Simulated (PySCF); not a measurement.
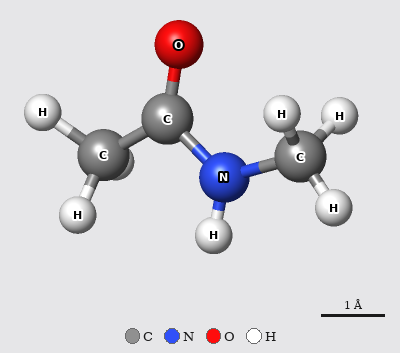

Starting structure of C3H7NO. Style: ball-and-stick. Shown at a tilt.

The start comes from MMFF94s. Its atoms were then displaced at random by about 0.03 Å.

Computed with PBE0-D3(BJ)/def2-SVP geometry optimisation, gas phase in PySCF 2.14.0, density-fitted response routines.

```xyz
12

C     1.9437    0.0488    0.1590
N     0.5231   -0.3521   -0.0975
C    -0.6073    0.4266    0.2222
C    -1.7698   -0.1931   -0.0975
O    -0.4690    1.5284    0.7193
H     2.0602    1.0194   -0.4819
H     2.0245    0.3873    1.2012
H     2.6277   -0.6563   -0.1289
H     0.3952   -1.2225   -0.4725
H    -2.6457    0.1740    0.6217
H    -1.8477   -1.2959    0.0471
H    -2.1193    0.0525   -1.0971
```

Question: Where does the relaxation end?

Answer: The atom that moves furthest after the best rigid fit is H12 (1.04 Å). By element the largest moves are H 1.04 Å, C 0.10 Å, O 0.06 Å, N 0.03 Å. Near-neighbour distances that change, for instance: C3–C4 1.356 → 1.513 Å, C4–H10 1.191 → 1.101 Å, C1–H8 1.024 → 1.102 Å, C1–H6 1.169 → 1.103 Å. Among the angles between lasting bonds that change: N2–C1–H6 102.9° → 112.0°, H10–C4–H11 100.1° → 108.4°, H7–C1–H8 115.5° → 108.9°. Among other motions, groups turn about C3–C4 by about 60°, C1–N2 by about 55°. The energy falls by 1.138 eV in 21 geometry steps.

Final geometry:

```xyz
12

C     1.8981    0.1010    0.1544
N     0.5527   -0.3342   -0.1027
C    -0.5304    0.4394    0.1932
C    -1.8685   -0.2066   -0.0917
O    -0.4358    1.5503    0.6763
H     2.4791    0.2206   -0.7755
H     1.8313    1.0779    0.6514
H     2.4348   -0.6001    0.8142
H     0.3988   -1.2530   -0.4937
H    -2.2242   -0.7180    0.8165
H    -1.8291   -0.9408   -0.9096
H    -2.5915    0.5808   -0.3376
```

The end point in the same view:

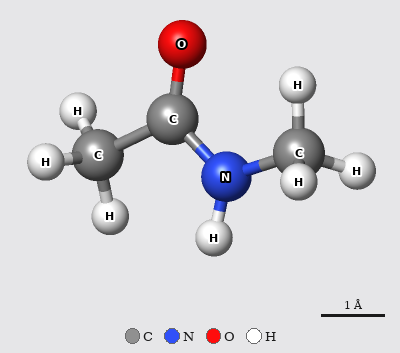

The PBE0-D3(BJ)/def2-SVP geometry optimisation behind this (12 atoms in its input) took 73 s of wall time on one thread of Arm Neoverse V1, with a peak memory of 0.41 GiB. The host was shared with other jobs, which can slow a run.
